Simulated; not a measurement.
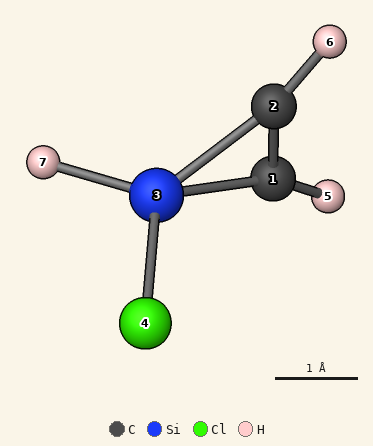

The structure as given in the input (ball-and-stick view, seen at a tilt; atoms are numbered from 1 in the order of the input). Bond lengths as drawn: Cl–Si 2.07 Å, C–C 1.35 Å, C–H 1.09 Å, C–Si 1.80 Å and H–Si 1.48 Å.

C2H3ClSi: single-point calculation

System: C2H3ClSi.
Method: CCSD(T)/def2-SVP, RHF.

The geometry was optimised with wB97X-V/def2-SVP.

## The input
```yaml
crystal:
  periodic: [false, false, false]
  atoms:
    - symbol: C
      position_ang: [-0.012516, 1.236781, 0.583050]
    - symbol: C
      position_ang: [-0.463687, 0.016407, 0.941662]
    - symbol: Si
      position_ang: [0.448761, -0.029964, -0.606804]
    - symbol: Cl
      position_ang: [2.372358, -0.772202, -0.722454]
    - symbol: H
      position_ang: [-0.056737, 2.236065, 1.027459]
    - symbol: H
      position_ang: [-1.024088, -0.377814, 1.795103]
    - symbol: H
      position_ang: [-0.158790, -0.199774, -1.943015]
basis:
  gaussian:
    orbitals: def2-SVP
correlation:
  method: ccsd_t
  frozen_orbitals: {C: 1, Cl: 5, H: 0, Si: 5}
scf:
  omitted_lower_state_checks: [cluster_reference, increment]
```

Run on 1 thread of Intel Xeon @ 2.90GHz (Ice Lake), 32 GiB of memory available, shared host.

Run as:
```bash
dft run input.yaml --threads 1 --pin off --max-ram 3480MiB --events-out events.jsonl --progress --plain --runs-dir runs
```

## Output
```
Functional definition: HF
  name "HF"
  exchange = exact_x
  correlation = 0
these checks for a lower state are left out or cut short: cluster_reference, increment
773 factors; integrals over basis functions are off by at most 1.0e-3 eV
mean field evaluation 1: about -22463.8266 eV, gradient 2.4e1 eV
mean field evaluation 2: about -22463.8305 eV, gradient 2.4e1 eV
mean field evaluation 4: about -22465.6186 eV, gradient 2.5e0 eV
mean field evaluation 8: about -22465.6417 eV, gradient 3.3e-4 eV
mean field -22465.64171753 eV, -825.5971053603 hartree, gradient 2.4e-6 eV, S^2 0.000000; 0 other end points of the search recorded, 0 dependent functions left out
12 core orbitals not correlated: weight in the atoms' cores, before any rotation towards them, 1.000 or more for the frozen orbitals, at most 0.000 for the correlated occupied ones
reference -22465.64171753 eV, -825.5971053603 hartree; 11, 11 occupied and 56, 56 virtual orbitals, 773 factors
second order -13.07804312 eV of doubles, -0.00000000 eV of singles
cycle   1  -13.68956240 eV  change   -6.1e-1 eV  update   8.4e-2
cycle   2  -14.06876869 eV  change   -3.8e-1 eV  update   2.6e-2
cycle   3  -14.13374577 eV  change   -6.5e-2 eV  update   1.1e-2
cycle   4  -14.13272522 eV  change    1.0e-3 eV  update   3.3e-3
cycle   5  -14.13318378 eV  change   -4.6e-4 eV  update   1.1e-3
cycle   6  -14.13319892 eV  change   -1.5e-5 eV  update   3.6e-4
cycle   7  -14.13319689 eV  change    2.0e-6 eV  update   1.1e-4
cycle   8  -14.13322155 eV  change   -2.5e-5 eV  update   4.1e-5
cycle   9  -14.13321639 eV  change    5.2e-6 eV  update   1.4e-5
perturbative correction -0.50159729 eV, -0.0184333605 hartree
Total energy: -22480.27653121 eV, -826.1349248432 hartree
Checks for a lower state left out: cluster_reference, increment
```

## Key numbers

- outcome: converged
- total energy: −826.134925 hartree
- SCF energy: −825.597105 hartree
- MP2 energy: −826.077715 hartree
- CCSD energy: −826.116491 hartree
- correlation energy: −0.537819 hartree
- (T) correction: −0.018433 hartree
- basis functions: 79
- T1 diagnostic: 0.012
- SCF solution under orbital rotations: stable
- wall time: 5.7 s
- peak memory: 0.22 GiB
